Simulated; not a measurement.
CH$_{7}$MoN$_{3}$O

```xyz
13

C    -1.2601   -1.5636   -1.2383
Mo   -0.0292    0.7923    0.2768
N    -0.3755   -0.6779   -0.5702
N     0.6528    0.2508    2.0111
N     1.3019    1.7124   -0.7945
O    -1.3755    1.7908    0.4853
H    -1.2837   -2.5404   -0.7241
H    -0.9098   -1.7478   -2.2691
H    -2.2926   -1.1744   -1.2885
H     0.6511    0.8651    2.8203
H     0.9904   -0.6740    2.2542
H     1.8637    1.2964   -1.5291
H     1.4721    2.7114   -0.7237
```

Geometry: PBE0-D4/def2-SVP; core potentials replace the inner electrons of Mo.

The calculation used isolated molecule in a Gaussian basis; Kohn-Sham density functional theory, functional PBE0.

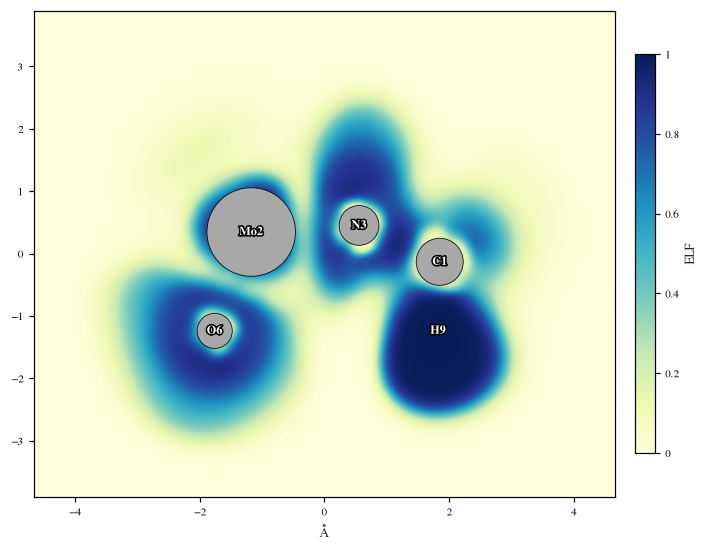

Figure 1. ELF on the plane of atoms N3, C1 and H9. Grey discs cover the atomic cores.

What does the map show?

The section cuts through C, Mo, N, O and H sites. C–N (1.42 Å): the ELF peaks at about 0.95 between the atoms: a shared electron pair. Mo–O (1.69 Å): the ELF peaks at about 0.80 in the valence shell of O, 0.5 Å from its nucleus, and drops to about 0.40 between the two atoms. Mo–N (1.73 Å): the ELF peaks at about 0.75 in the valence shell of N, 0.5 Å from its nucleus, and drops to about 0.35 between the two atoms. C–H (1.10 Å): the ELF climbs to about 1 towards the hydrogen, as it does in any bond to H (an ordinary covalent bond to hydrogen).

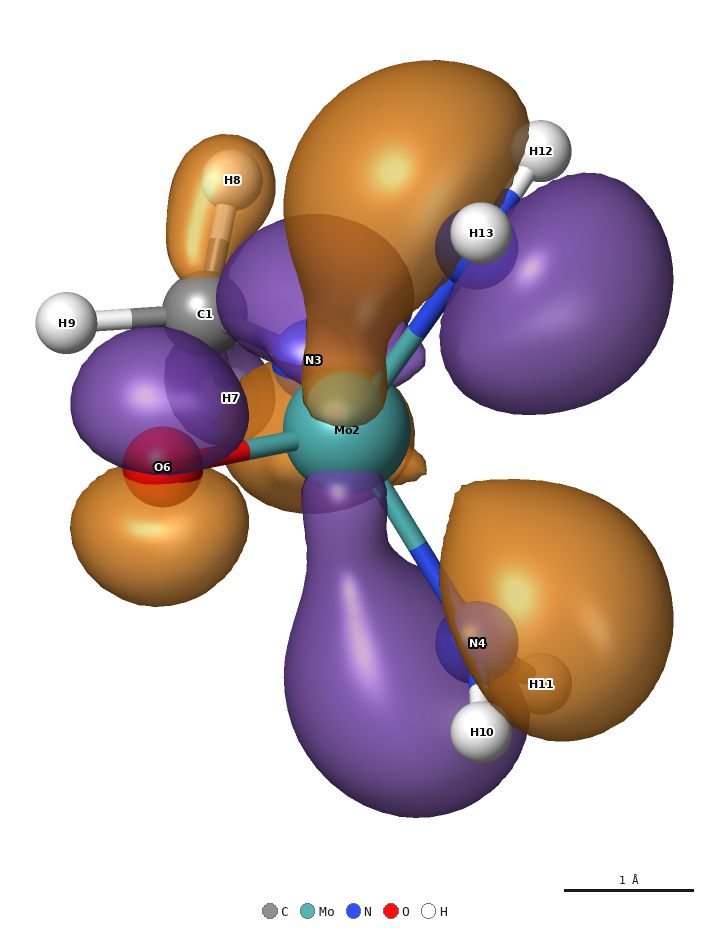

Figure 2. The HOMO at ±0.08 Å⁻³ᐟ² (orange and purple are the two phases), seen at an oblique angle.

Describe this orbital and give its energy.

Its weight (Hirshfeld) is mainly on N4 (about 30 %), N5 (about 30 %), O6 (about 10 %), Mo2 (about 10 %) and N3 (about 10 %); largely a combination of lone pairs on N4, N5, O6 and N3. Its energy is −7.04 eV.

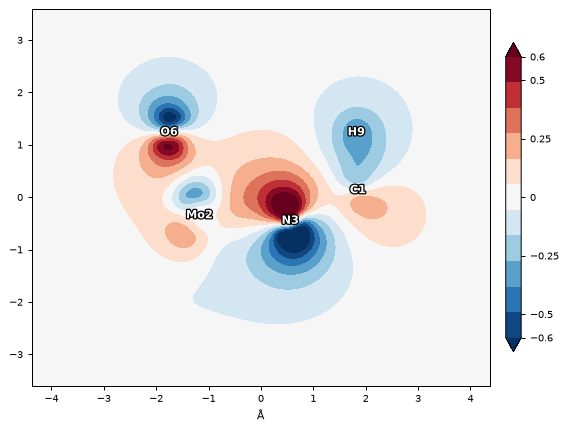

Figure 3. The HOMO−1 on the plane of atoms N3, Mo2 and O6 (values in Å⁻³ᐟ²; the overall sign is arbitrary).

Where does this orbital lie, and at what energy?

It lies mainly on N3 (about 40 %), O6 (about 15 %), Mo2 (about 15 %), C1 (about 10 %), N4 (about 5 %) and N5 (about 5 %). Its energy is −7.26 eV.

The run behind this (13 atoms in its input) needed 15 s on 2 threads of Arm Neoverse N1. Launch command: `dft run input.yaml --threads 2 --pin off --max-ram 6090MiB --events-out events.jsonl --progress --plain --runs-dir runs`. The host was shared, so the time is rough. The program was a development build.
